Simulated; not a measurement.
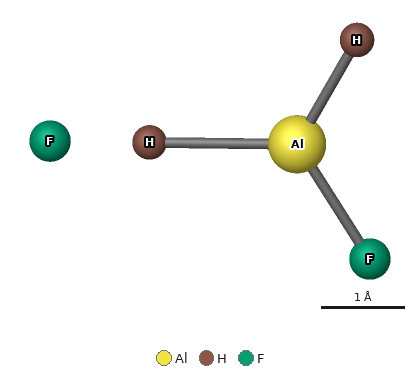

The starting structure (ball-and-stick view, seen at a tilt). Sticks mark near contacts.

Geometry relaxation of AlH$_{2}$F$_{2}$ (part 1 of 2)

The run: geometry relaxation of AlH$_{2}$F$_{2}$, multiplicity 2. Method and program: UKS LDA/cc-pVDZ.

The input holds or restrains some coordinates. It belongs to a series of runs on one base structure; here: pulled along the bonds that form and break, towards end B.

The program's output
```
The last accepted step is kept in [file] (removed where the run ends without a failure and the disk answers)
Engine: dft, aarch64-unknown-linux-gnu
Functional definition: SPW92
  exchange = slater_x
  correlation = pw_c
641 factors; their error is unknown
mean field evaluation 1: about -11994.9395 eV, gradient 3.2e1 eV
mean field evaluation 2: about -11906.4399 eV, gradient 1.4e2 eV
mean field evaluation 4: about -11998.0945 eV, gradient 1.2e1 eV
mean field evaluation 8: about -11998.5692 eV, gradient 4.6e-2 eV
mean field evaluation 16: about -11998.5329 eV, gradient 2.4e-5 eV
mean field -11998.53289477 eV, -440.9379509853 hartree, gradient 2.4e-5 eV, S^2 0.751171; 0 other end points of the search recorded, 0 dependent functions left out
the calculation of the forces begins
reference -11998.53293149 eV, -440.9379523346 hartree; 17, 16 occupied and 39, 40 virtual orbitals, 641 factors
relax step   1: F+E_penalty+E_count = -11998.53289477 eV  Δ(F+E_penalty+E_count) = +0.000e0 eV  max|allowed force component| = 3.149e0 eV/Å  E_restraint = 14.88750000 eV  max|allowed force component, restraints' pulls added| = 4.065e1 eV/Å  Δτ_max = 0.0000 Å  (29 SCF iters, accepted)
  distance H 1 - F 4 = 1.2200 Å
  distance Al 0 - H 1 = 1.8100 Å
these checks for a lower state are left out or cut short: starts, cluster_reference, orbital_swaps, neighbouring_geometries, increment
641 factors; their error is unknown
mean field -11998.95974182 eV, -440.9536373250 hartree, gradient 1.3e-5 eV, S^2 0.751031; 0 other end points of the search recorded, 0 dependent functions left out
[... from here on the field's lines of each further geometry are left out, up to the last ...]
relax step   2: F+E_penalty+E_count = -11998.95974182 eV  Δ(F+E_penalty+E_count) = -4.268e-1 eV  max|allowed force component| = 1.920e0 eV/Å  E_restraint = 5.48670438 eV  max|allowed force component, restraints' pulls added| = 2.287e1 eV/Å  Δτ_max = 0.1948 Å  (34 SCF iters, accepted)
relax step   3: F+E_penalty+E_count = -11998.64202483 eV  Δ(F+E_penalty+E_count) = +3.177e-1 eV  max|allowed force component| = 5.748e0 eV/Å  E_restraint = 0.93933611 eV  max|allowed force component, restraints' pulls added| = 7.354e0 eV/Å  Δτ_max = 0.1947 Å  (29 SCF iters, accepted)
relax step   4: F+E_penalty+E_count = -11998.95446050 eV  Δ(F+E_penalty+E_count) = -3.124e-1 eV  max|allowed force component| = 1.751e0 eV/Å  E_restraint = 0.03841828 eV  max|allowed force component, restraints' pulls added| = 2.066e0 eV/Å  Δτ_max = 0.1993 Å  (28 SCF iters, accepted)
relax step   5: F+E_penalty+E_count = -11999.09428622 eV  Δ(F+E_penalty+E_count) = -1.398e-1 eV  max|allowed force component| = 1.192e0 eV/Å  E_restraint = 0.02329432 eV  max|allowed force component, restraints' pulls added| = 1.461e0 eV/Å  Δτ_max = 0.1262 Å  (27 SCF iters, accepted)
relax step   6: F+E_penalty+E_count = -11999.13339949 eV  Δ(F+E_penalty+E_count) = -3.911e-2 eV  max|allowed force component| = 4.189e-1 eV/Å  E_restraint = 0.01407953 eV  max|allowed force component, restraints' pulls added| = 1.312e0 eV/Å  Δτ_max = 0.1637 Å  (31 SCF iters, accepted)
relax step   7: F+E_penalty+E_count = -11999.17378133 eV  Δ(F+E_penalty+E_count) = -4.038e-2 eV  max|allowed force component| = 5.016e-1 eV/Å  E_restraint = 0.00418606 eV  max|allowed force component, restraints' pulls added| = 1.105e-1 eV/Å  Δτ_max = 0.2000 Å  (30 SCF iters, accepted)
relax step   8: F+E_penalty+E_count = -11999.13311947 eV  Δ(F+E_penalty+E_count) = +4.066e-2 eV  max|allowed force component| = 1.741e0 eV/Å  E_restraint = 0.12064766 eV  max|allowed force component, restraints' pulls added| = 3.715e0 eV/Å  Δτ_max = 0.1951 Å  (29 SCF iters, rejected (line search))
relax step   9: F+E_penalty+E_count = -11999.19647081 eV  Δ(F+E_penalty+E_count) = -2.269e-2 eV  max|allowed force component| = 2.761e-1 eV/Å  E_restraint = 0.01134883 eV  max|allowed force component, restraints' pulls added| = 8.875e-1 eV/Å  Δτ_max = 0.0950 Å  (29 SCF iters, accepted)
relax step  10: F+E_penalty+E_count = -11999.22143842 eV  Δ(F+E_penalty+E_count) = -2.497e-2 eV  max|allowed force component| = 1.831e-1 eV/Å  E_restraint = 0.00794798 eV  max|allowed force component, restraints' pulls added| = 5.405e-1 eV/Å  Δτ_max = 0.1000 Å  (26 SCF iters, accepted)
relax step  11: F+E_penalty+E_count = -11999.25627309 eV  Δ(F+E_penalty+E_count) = -3.483e-2 eV  max|allowed force component| = 5.242e-1 eV/Å  E_restraint = 0.02320686 eV  max|allowed force component, restraints' pulls added| = 1.460e0 eV/Å  Δτ_max = 0.1462 Å  (29 SCF iters, accepted)
relax step  12: F+E_penalty+E_count = -11999.31775660 eV  Δ(F+E_penalty+E_count) = -6.148e-2 eV  max|allowed force component| = 2.634e-1 eV/Å  E_restraint = 0.00582958 eV  max|allowed force component, restraints' pulls added| = 2.792e-1 eV/Å  Δτ_max = 0.2000 Å  (29 SCF iters, accepted)
relax step  13: F+E_penalty+E_count = -11999.33690128 eV  Δ(F+E_penalty+E_count) = -1.914e-2 eV  max|allowed force component| = 4.577e-1 eV/Å  E_restraint = 0.00380098 eV  max|allowed force component, restraints' pulls added| = 2.369e-1 eV/Å  Δτ_max = 0.0589 Å  (27 SCF iters, accepted)
relax step  14: F+E_penalty+E_count = -11999.39597545 eV  Δ(F+E_penalty+E_count) = -5.907e-2 eV  max|allowed force component| = 8.746e-1 eV/Å  E_restraint = 0.03546968 eV  max|allowed force component, restraints' pulls added| = 2.146e0 eV/Å  Δτ_max = 0.1959 Å  (29 SCF iters, accepted)
relax step  15: F+E_penalty+E_count = -11999.48068392 eV  Δ(F+E_penalty+E_count) = -8.471e-2 eV  max|allowed force component| = 7.594e-1 eV/Å  E_restraint = 0.03661463 eV  max|allowed force component, restraints' pulls added| = 1.909e0 eV/Å  Δτ_max = 0.1950 Å  (29 SCF iters, accepted)
relax step  16: F+E_penalty+E_count = -11999.58064149 eV  Δ(F+E_penalty+E_count) = -9.996e-2 eV  max|allowed force component| = 7.227e-1 eV/Å  E_restraint = 0.03265346 eV  max|allowed force component, restraints' pulls added| = 1.627e0 eV/Å  Δτ_max = 0.1949 Å  (28 SCF iters, accepted)
relax step  17: F+E_penalty+E_count = -11999.64009003 eV  Δ(F+E_penalty+E_count) = -5.945e-2 eV  max|allowed force component| = 4.489e-1 eV/Å  E_restraint = 0.02275925 eV  max|allowed force component, restraints' pulls added| = 9.669e-1 eV/Å  Δτ_max = 0.1011 Å  (28 SCF iters, accepted)
relax step  18: F+E_penalty+E_count = -11999.73634839 eV  Δ(F+E_penalty+E_count) = -9.626e-2 eV  max|allowed force component| = 4.994e-1 eV/Å  E_restraint = 0.02037552 eV  max|allowed force component, restraints' pulls added| = 1.018e0 eV/Å  Δτ_max = 0.1924 Å  (29 SCF iters, accepted)
relax step  19: F+E_penalty+E_count = -11999.78319057 eV  Δ(F+E_penalty+E_count) = -4.684e-2 eV  max|allowed force component| = 6.043e-1 eV/Å  E_restraint = 0.01358898 eV  max|allowed force component, restraints' pulls added| = 6.549e-1 eV/Å  Δτ_max = 0.1939 Å  (29 SCF iters, accepted)
relax step  20: F+E_penalty+E_count = -11999.74978218 eV  Δ(F+E_penalty+E_count) = +3.341e-2 eV  max|allowed force component| = 6.707e-1 eV/Å  E_restraint = 0.01199886 eV  max|allowed force component, restraints' pulls added| = 7.775e-1 eV/Å  Δτ_max = 0.2000 Å  (29 SCF iters, rejected (line search))
relax step  21: F+E_penalty+E_count = -11999.80093116 eV  Δ(F+E_penalty+E_count) = -1.774e-2 eV  max|allowed force component| = 4.809e-1 eV/Å  E_restraint = 0.00566134 eV  max|allowed force component, restraints' pulls added| = 1.669e-1 eV/Å  Δτ_max = 0.1000 Å  (27 SCF iters, accepted)
relax step  22: F+E_penalty+E_count = -11999.81141208 eV  Δ(F+E_penalty+E_count) = -1.048e-2 eV  max|allowed force component| = 4.462e-1 eV/Å  E_restraint = 0.00682584 eV  max|allowed force component, restraints' pulls added| = 6.399e-2 eV/Å  Δτ_max = 0.0782 Å  (27 SCF iters, accepted)
relax step  23: F+E_penalty+E_count = -11999.80654319 eV  Δ(F+E_penalty+E_count) = +4.869e-3 eV  max|allowed force component| = 1.144e0 eV/Å  E_restraint = 0.06257274 eV  max|allowed force component, restraints' pulls added| = 2.718e0 eV/Å  Δτ_max = 0.1463 Å  (29 SCF iters, rejected (line search))
the calculation of the forces begins
reference -11999.81675154 eV, -440.9851318513 hartree; 17, 16 occupied and 39, 40 virtual orbitals, 641 factors
relax step  24: F+E_penalty+E_count = -11999.81671585 eV  Δ(F+E_penalty+E_count) = -5.304e-3 eV  max|allowed force component| = 4.864e-1 eV/Å  E_restraint = 0.00706510 eV  max|allowed force component, restraints' pulls added| = 4.730e-2 eV/Å  Δτ_max = 0.0395 Å  (24 SCF iters, accepted)
  distance H 1 - F 4 = 0.9400 Å
  distance Al 0 - H 1 = 2.7515 Å
```

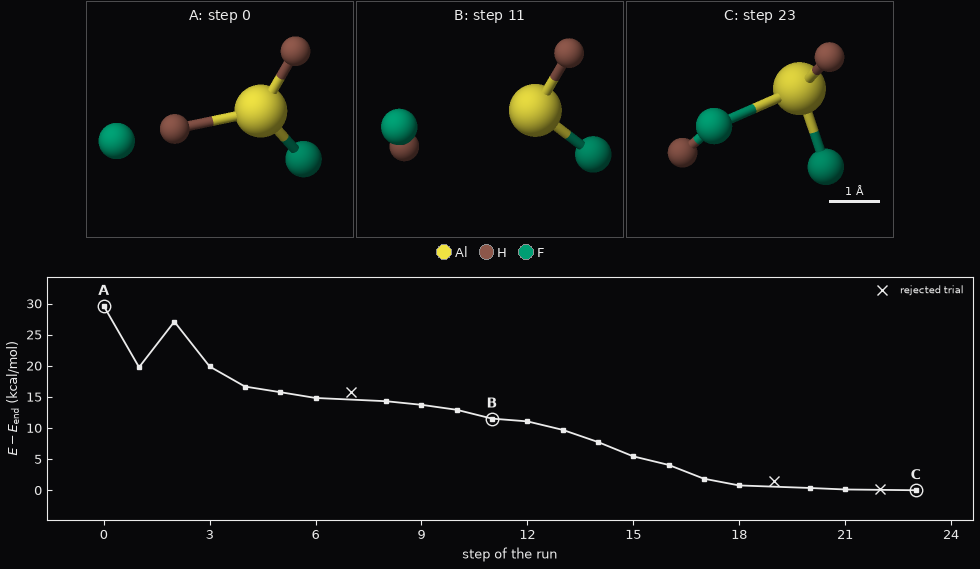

Frames of the restrained relaxation (ball-and-stick view, seen at a tilt) above the curves, on which the letters mark them (the first geometry is step 0 here and step 1 in the log).

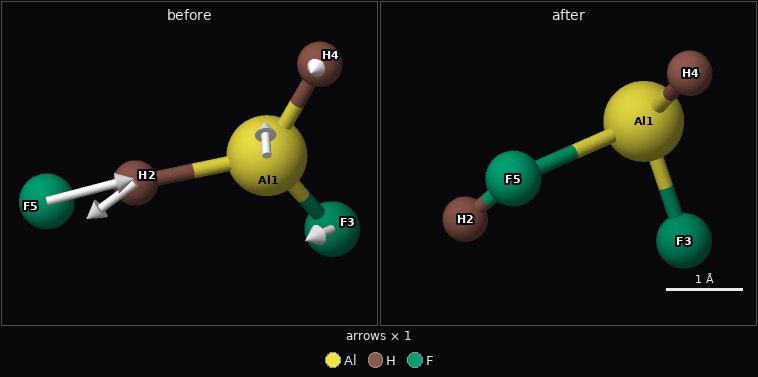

Before (left) and after (right) the restrained relaxation, at one scale (ball-and-stick view, seen at a tilt). The white arrows give the displacements, at true length. F5 moves most after the best rigid fit: 1.20 Å. By element the largest moves are F 1.20 Å, H 0.83 Å, Al 0.61 Å. Among the contacts that change: Al1–H2 1.810 → 2.751 Å, Al1–F5 3.030 → 2.134 Å, H2–F5 1.220 → 0.940 Å, Al1–H4 1.560 → 1.631 Å. New bonds form: H2–F5 (1.22 → 0.94 Å). Among the angles that change: F3–Al1–H4 120.0° → 115.2°. Over 23 geometry steps the energy falls by 29.6 kcal/mol. Largest force component: 3.1 eV/Å at the start, 0.49 eV/Å at the end. The line search rejected the trial steps at points 7, 19, 22 (counted from 0) and went back. (Atoms are counted from 1 in the order of the input.)

```
641 factors; their error is unknown
mean field -11999.81671585 eV, -440.9851305397 hartree, gradient 7.3e-5 eV, S^2 0.751140; 1 other end points of the search recorded, 0 dependent functions left out
the calculation of the forces begins
reference -11999.81675154 eV, -440.9851318513 hartree; 17, 16 occupied and 39, 40 virtual orbitals, 641 factors
Total energy: -11999.81675154 eV, -440.9851318513 hartree
Atom 0 at    -0.096501    -0.573050    -0.150054 Å, force     0.085380     0.068304     0.204432 eV/Å
Atom 1 at     0.519788    -0.050090     2.480048 Å, force     0.427727    -0.119161     0.115504 eV/Å
Atom 2 at     1.339323     0.305024    -0.439719 Å, force    -0.035638    -0.032113     0.029807 eV/Å
Atom 3 at    -1.476167     0.201984    -0.543239 Å, force     0.008963     0.007625    -0.006965 eV/Å
Atom 4 at    -0.173943     0.116132     1.867964 Å, force    -0.486432     0.075345    -0.342778 eV/Å
Dipole moment:     0.016526    -0.138965     0.741364 e Å
```

Trajectory as extended XYZ (Å, eV, eV/Å), 24 frames, from step=1 to step=24
```
5
Properties=species:S:1:pos:R:3:forces:R:3 step=1 energy=-11998.53290
Al    0.0000    0.0000    0.0000    0.6234   0.0000   0.1669
H     0.0000    0.0000    1.8100    0.1068   0.0000   3.1490
F     1.4635    0.0000   -0.8450   -0.1240   0.0000   0.0623
H    -1.3510    0.0000   -0.7800   -0.5673   0.0000  -0.3934
F     0.0000    0.0000    3.0300   -0.0389   0.0000  -2.9848
5
Properties=species:S:1:pos:R:3:forces:R:3 step=2 energy=-11998.95974
Al   -0.0087    0.0000   -0.1594    0.5803   0.0000   1.7752
H     0.0009    0.0000    2.0048    0.0816   0.0000   1.8798
F     1.4880    0.0000   -0.8632    0.8111   0.0000  -0.6946
H    -1.3675    0.0000   -0.7957   -1.4293   0.0000  -1.0401
F    -0.0003    0.0000    3.0286   -0.0438   0.0000  -1.9203
5
Properties=species:S:1:pos:R:3:forces:R:3 step=3 energy=-11998.64202
Al   -0.0057    0.0000   -0.3166    0.1076   0.0000   2.3670
H     0.0070    0.0000    2.1994    0.1355   0.0000  -5.7475
F     1.5245    0.0000   -0.8961    1.4103   0.0000  -1.0995
H    -1.4110    0.0000   -0.8355   -1.5464   0.0000  -1.2101
F    -0.0024    0.0000    3.0639   -0.1071   0.0000   5.6901
5
Properties=species:S:1:pos:R:3:forces:R:3 step=4 energy=-11998.95446
Al    0.0087    0.0000   -0.4036   -0.2041   0.0000   1.7512
H     0.0229    0.0000    2.3147    0.0531   0.0000  -0.0462
F     1.5551    0.0000   -1.0027    0.7048   0.0000  -0.7834
H    -1.4606    0.0000   -0.9562   -0.5243   0.0000  -0.7568
F    -0.0136    0.0000    3.2628   -0.0295   0.0000  -0.1648
5
Properties=species:S:1:pos:R:3:forces:R:3 step=5 energy=-11999.09429
Al    0.0049    0.0001   -0.3406   -0.1959   0.0036   1.1920
H     0.0430    0.0067    2.3880    0.0465   0.0014  -0.1954
F     1.4882   -0.0008   -1.0954    0.5760  -0.0015  -0.5270
H    -1.3991   -0.0007   -1.0665   -0.3956  -0.0017  -0.4662
F    -0.0246   -0.0052    3.3295   -0.0310  -0.0018  -0.0034
5
Properties=species:S:1:pos:R:3:forces:R:3 step=6 energy=-11999.13340
Al   -0.0036    0.0148   -0.2641    0.0526  -0.0306  -0.0696
H     0.1127   -0.0689    2.4903   -0.0303   0.0394   0.2239
F     1.4005    0.0028   -1.2129    0.0352   0.0113   0.1489
H    -1.3274   -0.0007   -1.2137   -0.0946   0.0134   0.1157
F    -0.0696    0.0520    3.4154    0.0371  -0.0334  -0.4189
5
Properties=species:S:1:pos:R:3:forces:R:3 step=7 energy=-11999.17378
Al    0.0222   -0.0027   -0.2638   -0.0147  -0.0289   0.2468
H     0.2432   -0.1064    2.4775    0.2849  -0.1106  -0.5016
F     1.4395    0.0104   -1.1880    0.0064   0.0117  -0.0302
H    -1.3850    0.0144   -1.0847    0.0026   0.0140  -0.0038
F    -0.2073    0.0842    3.2740   -0.2791   0.1137   0.2887
```

Time and hardware: the LDA/cc-pVDZ relaxation behind this (5 atoms in its input) needed 23 s of wall time on one thread of Arm Neoverse V1, with a peak memory of 0.11 GiB. The command was `dft run input.yaml --threads 1 --pin off --max-ram 2048MiB --backend cpu --events-out ev --progress --plain --runs-dir out`. The host was shared, so the time is rough. The program was a development build.
